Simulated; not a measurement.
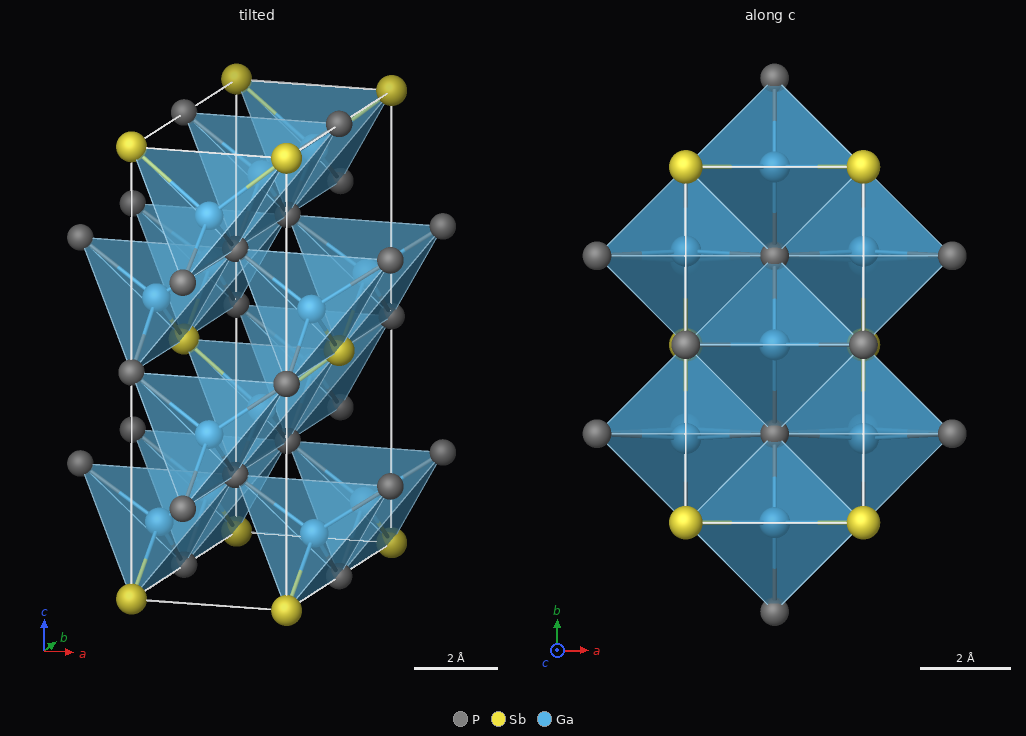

The crystal in a polyhedral representation, seen slightly off an axis and along the c axis. The box is the conventional unit cell; atoms on or close to its faces, edges and corners are drawn wherever they repeat. Some neighbours outside the box are added.

Ga4SbP3, space group Amm2 (No. 38), a = 3.98 Å, b = 7.96 Å, c = 11.26 Å, α = 90.00°, β = 90.00°, γ = 90.00°.

Calculation details: difference of finished runs, DFT, HSE06, plane waves, PAW; 420 eV cutoff.

> Is the electronic structure metallic or gapped?

A semiconductor at this level, with a gap of 0.86 eV.

The structure comes from a structure type filled with these elements by a generator (whether the compound takes this form wasn't checked). Earlier steps of the study may have refined or changed the cell and positions. The program was used for an electronic-structure calculation on it.
